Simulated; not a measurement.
Run report: AlNH₆, nudged elastic band

The run: nudged elastic band of AlNH₆. Method and program: RKS BHLYP-D4/def2-SVP.

It belongs to a series of runs on one base structure; here: band between the two ends. Figures and captions count atoms from 1; the log counts them from 0 in places.

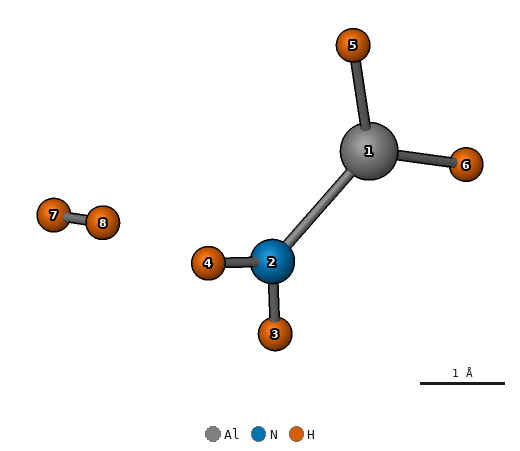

Fig. 1: The input geometry (ball-and-stick view, seen at a tilt; atoms are numbered from 1 in the order of the input). Sticks mark near contacts. Bond lengths as drawn: Al–H 1.57 Å, Al–N 1.77 Å, H–H 0.75 Å and H–N 1.01 Å.

### Input
```yaml
crystal:
  periodic: [false, false, false]
  atoms:
    - { symbol: Al, position_ang: [0.081245, -0.741288, 0.091725] }
    - { symbol: "N", position_ang: [0.010126, -0.125305, 1.746179] }
    - { symbol: H, position_ang: [-0.828194, -0.043953, 2.299017] }
    - { symbol: H, position_ang: [0.807133, 0.152773, 2.296192] }
    - { symbol: H, position_ang: [1.488315, -0.827925, -0.605196] }
    - { symbol: H, position_ang: [-1.265965, -1.167286, -0.598478] }
    - { symbol: H, position_ang: [-0.397724, 3.312921, 1.623134] }
    - { symbol: H, position_ang: [-0.310134, 2.563264, 1.613828] }
basis:
  gaussian: { orbitals: def2-SVP }
hamiltonian:
  xc: { name: BHLYP }
  dispersion: d4
neb:
  order_check: false
  images: 5
  f_tol: 0.05
  max_iterations: 60
  final_atoms:
    - { symbol: Al, position_ang: [-0.03162703, 0.40900493, -0.02348734] }
    - { symbol: "N", position_ang: [-0.07064394, 0.3738626, 2.05966155] }
    - { symbol: H, position_ang: [-0.73001515, -0.31540699, 2.40317798] }
    - { symbol: H, position_ang: [0.83996783, 0.14322221, 2.4410722] }
    - { symbol: H, position_ang: [1.37612561, -0.2953564, -0.26955636] }
    - { symbol: H, position_ang: [-1.34094877, -0.44805528, -0.3226618] }
    - { symbol: H, position_ang: [-0.11532846, 1.98224079, -0.26116385] }
    - { symbol: H, position_ang: [-0.3427281, 1.27368914, 2.43935862] }
  initial_path:
    images:
      - { positions_ang: [[0.081245, -0.741288, 0.091725], [0.010126, -0.125305, 1.746179], [-0.828194, -0.043953, 2.299017], [0.807133, 0.152773, 2.296192], [1.488315, -0.827925, -0.605196], [-1.265965, -1.167286, -0.598478], [-0.397724, 3.312921, 1.623134], [-0.310134, 2.563264, 1.613828]] }
      - { positions_ang: [[0.05840596, -0.53567538, 0.07960861], [0.00351059, -0.03373674, 1.93368101], [-0.84890581, -0.04999273, 2.48585755], [0.82489086, 0.26476493, 2.46747381], [1.44932751, -0.62166788, -0.6389882], [-1.28746662, -0.85417167, -0.64272047], [-0.34375272, 2.76913581, 1.22350763], [-0.27120775, 2.18454466, 1.55798106]] }
      - { positions_ang: [[0.03556692, -0.33006275, 0.06749222], [-0.00310483, 0.05783152, 2.12118301], [-0.86961763, -0.05603246, 2.6726981], [0.84264872, 0.37675687, 2.63875562], [1.41034001, -0.41541077, -0.6727804], [-1.30896824, -0.54105735, -0.68696294], [-0.28978144, 2.22535062, 0.82388126], [-0.23228151, 1.80582533, 1.50213412]] }
      - { positions_ang: [[0.01272787, -0.12445013, 0.05537583], [-0.00972024, 0.14939978, 2.30868502], [-0.89032944, -0.06207219, 2.85953866], [0.86040658, 0.4887488, 2.81003744], [1.37135252, -0.20915365, -0.70657259], [-1.33046987, -0.22794302, -0.73120541], [-0.23581016, 1.68156542, 0.4242549], [-0.19335526, 1.42710599, 1.44628717]] }
      - { positions_ang: [[-0.00205709, 0.05336822, 0.02908811], [-0.03002814, 0.22422072, 2.2256772], [-0.83689134, -0.14651712, 2.70741843], [0.85359367, 0.37357327, 2.68704903], [1.37294355, -0.2378879, -0.56090052], [-1.33396283, -0.30131377, -0.59502421], [-0.19564959, 1.78179055, 0.19578198], [-0.24314621, 1.37596704, 1.77731099]] }
      - { positions_ang: [[-0.01684206, 0.23118658, 0.00280038], [-0.05033604, 0.29904166, 2.14266937], [-0.78345325, -0.23096206, 2.5552982], [0.84678075, 0.25839774, 2.56406061], [1.37453458, -0.26662215, -0.41522844], [-1.3374558, -0.37468452, -0.458843], [-0.15548903, 1.88201567, -0.03269093], [-0.29293715, 1.32482809, 2.1083348]] }
      - { positions_ang: [[-0.03162703, 0.40900493, -0.02348734], [-0.07064394, 0.3738626, 2.05966155], [-0.73001515, -0.31540699, 2.40317798], [0.83996783, 0.14322221, 2.4410722], [1.37612561, -0.2953564, -0.26955636], [-1.34094877, -0.44805528, -0.3226618], [-0.11532846, 1.98224079, -0.26116385], [-0.3427281, 1.27368914, 2.43935862]] }
```

Launched with:
```bash
dft run input.yaml --threads 1 --pin off --max-ram 2048MiB --backend cpu --events-out ev --progress --plain --runs-dir out
```

### What the program printed
```
Engine: dft, x86_64-unknown-linux-gnu
Functional definition: BHLYP
  parameter a = 0.5
  exchange = (1 - a)*b88_x + a*exact_x
  correlation = lyp_c
652 factors; integrals over basis functions are off by at most 3.2e-4 eV
mean field evaluation 1: about -8175.8936 eV, gradient 4.6e1 eV
mean field evaluation 2: about -8173.0891 eV, gradient 5.6e1 eV
mean field evaluation 4: about -8180.2274 eV, gradient 3.2e-1 eV
mean field evaluation 8: about -8180.2283 eV, gradient 1.0e-2 eV
mean field -8180.22826462 eV, -300.6178439668 hartree, gradient 3.8e-5 eV, S^2 0.000000; 0 other end points of the search recorded, 0 dependent functions left out
the calculation of the forces begins
reference -8180.22843700 eV, -300.6178503016 hartree; 13, 13 occupied and 49, 49 virtual orbitals, 652 factors
652 factors; integrals over basis functions are off by at most 1.1e-3 eV
mean field evaluation 16: about -8180.8375 eV, gradient 1.7e0 eV
mean field -8180.84508042 eV, -300.6405115295 hartree, gradient 5.8e-5 eV, S^2 0.000000; 0 other end points of the search recorded, 0 dependent functions left out
[... from here on the field's lines of each further geometry are left out, up to the last ...]
NEB iter   1: max|band force component| = 3.887e0 eV/Å  barrier→ = 2.2431 eV  barrier← = 2.8720 eV  Δτ_max = 0.2000 Å  (147 SCF iters)
NEB iter   2: max|band force component| = 1.822e0 eV/Å  barrier→ = 1.0996 eV  barrier← = 1.7285 eV  Δτ_max = 0.2000 Å  (125 SCF iters)
NEB iter   3: max|band force component| = 3.870e0 eV/Å  barrier→ = 0.9604 eV  barrier← = 1.5893 eV  Δτ_max = 0.1005 Å  (122 SCF iters)
NEB iter   4: max|band force component| = 1.198e0 eV/Å  barrier→ = 0.6628 eV  barrier← = 1.2918 eV  Δτ_max = 0.2000 Å  (107 SCF iters)
NEB iter   5: max|band force component| = 2.238e0 eV/Å  barrier→ = 1.1100 eV  barrier← = 1.7389 eV  Δτ_max = 0.1001 Å  (115 SCF iters)
NEB iter   6: max|band force component| = 1.039e0 eV/Å  barrier→ = 0.9617 eV  barrier← = 1.5906 eV  Δτ_max = 0.2000 Å  (112 SCF iters)
NEB iter   7: max|band force component| = 2.255e0 eV/Å  barrier→ = 0.9337 eV  barrier← = 1.5626 eV  Δτ_max = 0.0994 Å  (111 SCF iters)
NEB iter   8: max|band force component| = 7.498e-1 eV/Å  barrier→ = 0.7422 eV  barrier← = 1.3711 eV  CI = image 4  Δτ_max = 0.1993 Å  (107 SCF iters)
NEB iter   9: max|band force component| = 5.403e-1 eV/Å  barrier→ = 0.9233 eV  barrier← = 1.5522 eV  CI = image 4  Δτ_max = 0.1325 Å  (109 SCF iters)
NEB iter  10: max|band force component| = 5.405e-1 eV/Å  barrier→ = 0.9164 eV  barrier← = 1.5453 eV  CI = image 4  Δτ_max = 0.0673 Å  (109 SCF iters)
NEB iter  11: max|band force component| = 6.155e-1 eV/Å  barrier→ = 0.9069 eV  barrier← = 1.5358 eV  CI = image 4  Δτ_max = 0.0328 Å  (101 SCF iters)
NEB iter  12: max|band force component| = 1.224e-1 eV/Å  barrier→ = 0.9033 eV  barrier← = 1.5322 eV  CI = image 4  Δτ_max = 0.0176 Å  (101 SCF iters)
NEB iter  13: max|band force component| = 7.712e-2 eV/Å  barrier→ = 0.9018 eV  barrier← = 1.5308 eV  CI = image 4  Δτ_max = 0.0253 Å  (101 SCF iters)
NEB iter  14: max|band force component| = 5.750e-2 eV/Å  barrier→ = 0.9012 eV  barrier← = 1.5301 eV  CI = image 4  Δτ_max = 0.0075 Å  (98 SCF iters)
the calculation of the forces begins
reference -8180.60207590 eV, -300.6315812782 hartree; 13, 13 occupied and 49, 49 virtual orbitals, 652 factors
652 factors; integrals over basis functions are off by at most 1.1e-3 eV
mean field -8179.31168776 eV, -300.5841603887 hartree, gradient 1.0e-5 eV, S^2 0.000000; 1 other end points of the search recorded, 0 dependent functions left out
the calculation of the forces begins
reference -8179.31184829 eV, -300.5841662880 hartree; 13, 13 occupied and 49, 49 virtual orbitals, 652 factors
NEB iter  15: max|band force component| = 2.997e-2 eV/Å  barrier→ = 0.9009 eV  barrier← = 1.5298 eV  CI = image 4  Δτ_max = 0.0000 Å  (198 SCF iters)
```

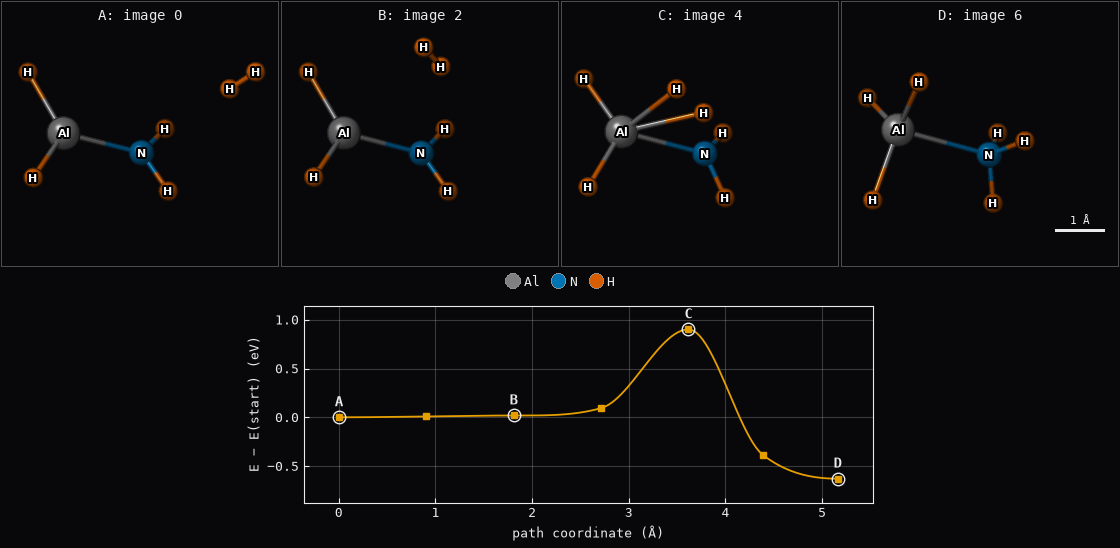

Fig. 2: Images of the last band (counted from 0; ball-and-stick, seen at a tilt) above the energy along the path; the line is a cubic interpolation that uses the forces. The highest image is number 4, 0.901 eV above the start and 1.530 eV above the end (the climbing image); the end lies 0.629 eV below the start. The path is 5.16 Å long. The band converged in 15 iterations.

```
Total energy: -8179.42634836 eV, -300.5883740880 hartree
Atom 0 at    -0.016909     0.078458     0.182016 Å, force    -0.018139    -0.009670    -0.021149 eV/Å
Atom 1 at    -0.036975     0.227708     2.077952 Å, force     0.030589     0.010048     0.010365 eV/Å
Atom 2 at    -0.827765    -0.050408     2.642048 Å, force    -0.003084    -0.002420    -0.001796 eV/Å
Atom 3 at     0.809069     0.160365     2.626725 Å, force    -0.010871    -0.009311     0.014000 eV/Å
Atom 4 at     1.409291    -0.143051    -0.444150 Å, force     0.001454     0.002445     0.001729 eV/Å
Atom 5 at    -1.365194    -0.441725    -0.440704 Å, force     0.004426     0.001310    -0.000788 eV/Å
Atom 6 at    -0.212672     1.862974     0.464423 Å, force    -0.001717    -0.005137     0.004034 eV/Å
Atom 7 at    -0.174043     1.428882     1.358090 Å, force    -0.002656     0.012735    -0.006396 eV/Å
Dipole moment:     0.009264    -0.051340     0.523634 e Å
this run last wrote the band of iteration 15 to [file]
```

### The last band as extended XYZ (Å, eV, eV/Å)
```
8
Properties=species:S:1:pos:R:3:forces:R:3 image=0 energy=-8180.32710
Al    0.0812   -0.7413    0.0917    0.0024   0.0035  -0.0029
N     0.0101   -0.1253    1.7462   -0.0013   0.0010   0.0010
H    -0.8282   -0.0440    2.2990    0.0046   0.0006   0.0004
H     0.8071    0.1528    2.2962   -0.0053   0.0020  -0.0018
H     1.4883   -0.8279   -0.6052    0.0015  -0.0024   0.0012
H    -1.2660   -1.1673   -0.5985   -0.0023  -0.0007   0.0013
H    -0.3977    3.3129    1.6231    0.0009  -0.0104   0.0028
H    -0.3101    2.5633    1.6138   -0.0004   0.0065  -0.0020
8
Properties=species:S:1:pos:R:3:forces:R:3 image=1 energy=-8180.31820
Al    0.0634   -0.5551    0.1803    0.0002  -0.0038  -0.0026
N     0.0324   -0.2386    1.9179    0.0001   0.0022  -0.0016
H    -0.7955   -0.2347    2.4919   -0.0007   0.0036  -0.0022
H     0.8428   -0.0634    2.4901   -0.0006   0.0041  -0.0020
H     1.4569   -0.5417   -0.5487    0.0003  -0.0053  -0.0010
H    -1.3044   -0.8292   -0.5457    0.0010  -0.0061  -0.0011
H    -0.4023    3.1359    1.0903   -0.0002   0.0042   0.0081
H    -0.3085    2.4501    1.3903    0.0000   0.0011   0.0024
8
Properties=species:S:1:pos:R:3:forces:R:3 image=2 energy=-8180.30843
Al    0.0429   -0.3877    0.3231    0.0008  -0.0001   0.0000
N     0.0418   -0.3039    2.0870   -0.0024  -0.0009  -0.0011
H    -0.7768   -0.3760    2.6693    0.0009  -0.0006   0.0014
H     0.8602   -0.1908    2.6631    0.0003  -0.0003  -0.0003
H     1.4220   -0.2740   -0.4249    0.0002  -0.0001   0.0001
H    -1.3338   -0.5863   -0.4114   -0.0001  -0.0016   0.0001
H    -0.3659    2.8293    0.4674    0.0000   0.0048  -0.0041
H    -0.3057    2.4127    1.0928    0.0003  -0.0012   0.0038
8
Properties=species:S:1:pos:R:3:forces:R:3 image=3 energy=-8180.23313
Al    0.0119   -0.1846    0.3657    0.0160  -0.0904   0.0545
N     0.0135   -0.1228    2.1397    0.0058  -0.1292   0.0307
H    -0.8089   -0.1810    2.7175    0.0083  -0.0496   0.0289
H     0.8271    0.0232    2.7142    0.0094  -0.0564   0.0243
H     1.3893   -0.1121   -0.3925   -0.0071   0.0132   0.0211
H    -1.3545   -0.4317   -0.3751    0.0035   0.0108   0.0199
H    -0.2614    2.1998    0.2941   -0.0164   0.1232  -0.0572
H    -0.2322    1.9323    1.0028   -0.0195   0.1785  -0.1222
8
Properties=species:S:1:pos:R:3:forces:R:3 image=4 energy=-8179.42619
Al   -0.0169    0.0785    0.1820   -0.0181  -0.0097  -0.0211
N    -0.0370    0.2277    2.0780    0.0306   0.0100   0.0104
H    -0.8278   -0.0504    2.6420   -0.0031  -0.0024  -0.0018
H     0.8091    0.1604    2.6267   -0.0109  -0.0093   0.0140
H     1.4093   -0.1431   -0.4441    0.0015   0.0024   0.0017
H    -1.3652   -0.4417   -0.4407    0.0044   0.0013  -0.0008
H    -0.2127    1.8630    0.4644   -0.0017  -0.0051   0.0040
H    -0.1740    1.4289    1.3581   -0.0027   0.0127  -0.0064
8
Properties=species:S:1:pos:R:3:forces:R:3 image=5 energy=-8180.71333
Al   -0.0323    0.2853    0.0036   -0.0202   0.2015  -0.1874
N    -0.0494    0.3099    2.0641   -0.0147   0.1011  -0.0168
H    -0.8321   -0.0834    2.5727    0.0043  -0.0066  -0.0588
H     0.8040    0.1267    2.5777    0.0022  -0.0121  -0.0536
H     1.4144   -0.2087   -0.4151   -0.0031  -0.0974   0.0340
H    -1.3356   -0.5074   -0.4276    0.0252  -0.0938   0.0339
H    -0.2082    1.8845    0.1254    0.0027   0.0218  -0.3929
H    -0.1760    1.3162    1.9658    0.0036  -0.1146   0.6417
8
Properties=species:S:1:pos:R:3:forces:R:3 image=6 energy=-8180.95603
Al   -0.0316    0.4090   -0.0235   -0.0002  -0.0009   0.0274
N    -0.0706    0.3739    2.0597    0.0000   0.0001   0.0061
H    -0.7300   -0.3154    2.4032    0.0121  -0.0022  -0.0046
H     0.8400    0.1432    2.4411   -0.0043   0.0116  -0.0053
H     1.3761   -0.2954   -0.2696   -0.0068  -0.0023  -0.0060
H    -1.3409   -0.4481   -0.3227    0.0003   0.0086  -0.0061
H    -0.1153    1.9822   -0.2612    0.0064  -0.0059  -0.0045
H    -0.3427    1.2737    2.4394   -0.0075  -0.0090  -0.0069
```

### Results in brief

- outcome: converged
- highest image above the start: 0.901 eV
- highest image above the end: 1.530 eV
- hardware: 1 thread of Intel Xeon (Granite Rapids), 192 GiB of memory available, shared host
- wall time: 64 s
- peak memory: 0.12 GiB

### Notes

Whether the highest image is a saddle point, and of what order, was not checked.
